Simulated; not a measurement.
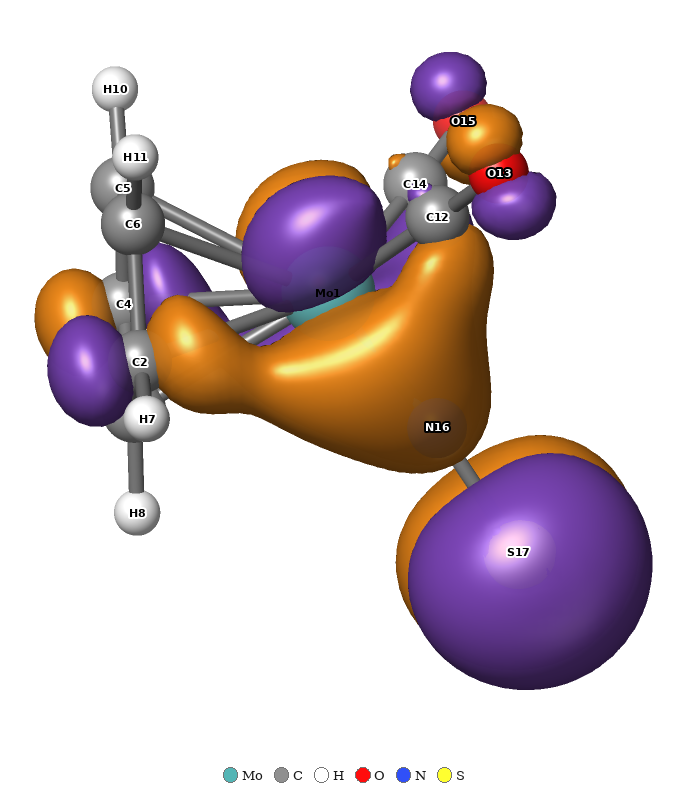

C7H5MoNO2S (MoCp(CO)2(NS)). The HOMO at ±0.08 Å⁻³ᐟ² (orange and purple are the two phases), seen across its widest extent.

Geometry: PBE-D4/def2-SVP; core potentials replace the inner electrons of Mo.

Theory: RKS PBE0-D4/def2-TZVP.

| atom | x (Å) | y (Å) | z (Å) |
| --- | --- | --- | --- |
| Mo | -0.0281 | -0.0512 | -0.7150 |
| C | 0.6870 | -1.0154 | 1.3474 |
| C | -0.7463 | -0.9707 | 1.3325 |
| C | -1.1550 | 0.4028 | 1.3199 |
| C | 0.0365 | 1.2107 | 1.3350 |
| C | 1.1622 | 0.3393 | 1.3466 |
| H | 1.3092 | -1.9179 | 1.3744 |
| H | -1.4155 | -1.8403 | 1.3299 |
| H | -2.1866 | 0.7739 | 1.3359 |
| H | 0.0696 | 2.3074 | 1.3361 |
| H | 2.2151 | 0.6481 | 1.3531 |
| C | 1.6389 | 0.0542 | -1.7838 |
| O | 2.6432 | 0.0988 | -2.3738 |
| C | -0.7899 | 1.4370 | -1.7769 |
| O | -1.2686 | 2.3252 | -2.3610 |
| N | -0.7511 | -1.3186 | -1.7974 |
| S | -1.4209 | -2.4834 | -2.6030 |

Where does this orbital lie, and at what energy?

By Hirshfeld shares it lies mainly on S17 (about 50 %), Mo1 (about 25 %) and N16 (about 10 %). Its energy is −6.20 eV.

Time and hardware: the PBE0-D4/def2-TZVP single point behind this (17 atoms in its input) took 2.7 s (wall time) on one NVIDIA H100 GPU, with 2 threads of AMD EPYC 7R13. The host and GPU were shared, and the program was a development build.
